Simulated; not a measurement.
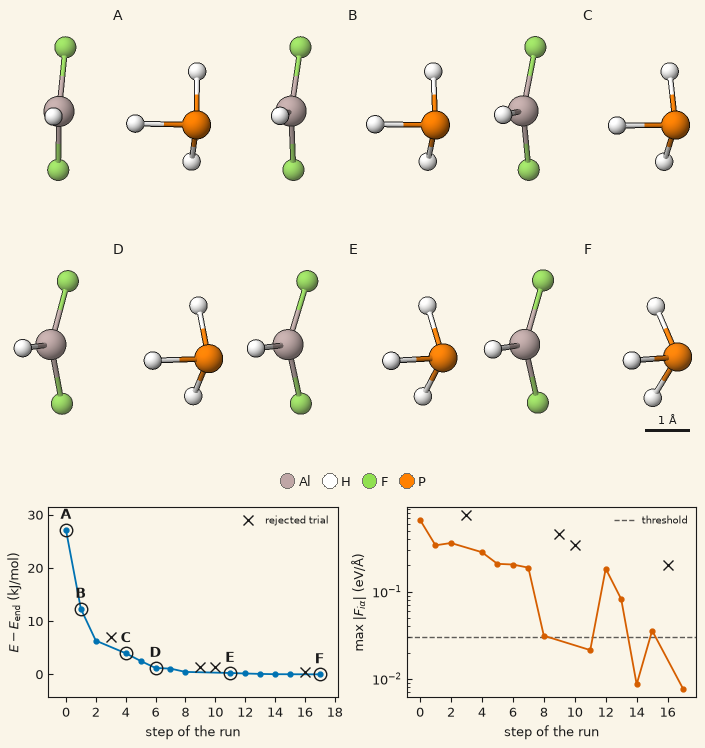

Frames of a relaxation of AlPH4F2, marked on the history of the run. A ball-and-stick model, seen at a tilt.

The run was meant to prepare an end point of a later path (reaction) calculation, from a guessed geometry; whether the relaxed structure still is that end point isn't judged here.

These are results of an electronic-structure code, RHF/def2-SVP, not measurements.

Input file:
```yaml
crystal:
  periodic: [false, false, false]
  atoms:
    - { symbol: Al, position_ang: [0.011834, 0.203541, 0.00017] }
    - { symbol: H, position_ang: [-0.071426, 0.246466, 1.551107] }
    - { symbol: F, position_ang: [1.452299, 0.292943, -0.786405] }
    - { symbol: F, position_ang: [-1.340763, 0.074687, -0.924924] }
    - { symbol: P, position_ang: [0.18583, -2.997412, 1.358552] }
    - { symbol: H, position_ang: [-0.691791, -2.956503, 0.249358] }
    - { symbol: H, position_ang: [1.368516, -2.813844, 0.60601] }
    - { symbol: H, position_ang: [0.033201, -1.627778, 1.702132] }
basis:
  gaussian: { orbitals: def2-SVP }
hamiltonian:
  xc: hf
relax:
  f_tol: 0.03
  max_steps: 50
```

Launched with:
```bash
dft run input.yaml --threads 1 --pin off --max-ram 2048MiB --backend cpu --events-out ev --progress --plain --runs-dir out
```

Describe the path.

The largest move after the best rigid fit is that of H8, 0.76 Å. Largest moves by element: H 0.76 Å, P 0.33 Å, F 0.22 Å, Al 0.10 Å. Among the contacts that change: Al1–P5 3.482 → 3.727 Å, P5–H8 1.420 → 1.415 Å. The energy falls by 27.2 kJ/mol in 13 accepted moves (17 points after the start). Largest force component: 0.67 eV/Å at the start, 0.0077 eV/Å at the end. The line search rejected the trial steps at points 3, 9, 10, 16 of the run, counted from 0. The forces were under the threshold at step 11 (counted from 0), but the run went on from there. From step 0 to 1: H2 moves most (0.19 Å), energy −14.9 kJ/mol. From step 1 to 4: H2 moves most (0.28 Å), energy −8.35 kJ/mol. From step 4 to 6: H2 moves most (0.25 Å), energy −2.77 kJ/mol. From step 6 to 11: H7 moves most (0.15 Å), energy −0.94 kJ/mol. From step 11 to 17: H8 moves most (0.17 Å), energy −0.26 kJ/mol.

Limits of the set-up: Hartree-Fock leaves out electron correlation.

The run behind this (8 atoms in its input) took 26 s on one thread of Arm Neoverse V1, with a peak memory of 0.15 GiB. The host was shared, and the program was a development build.
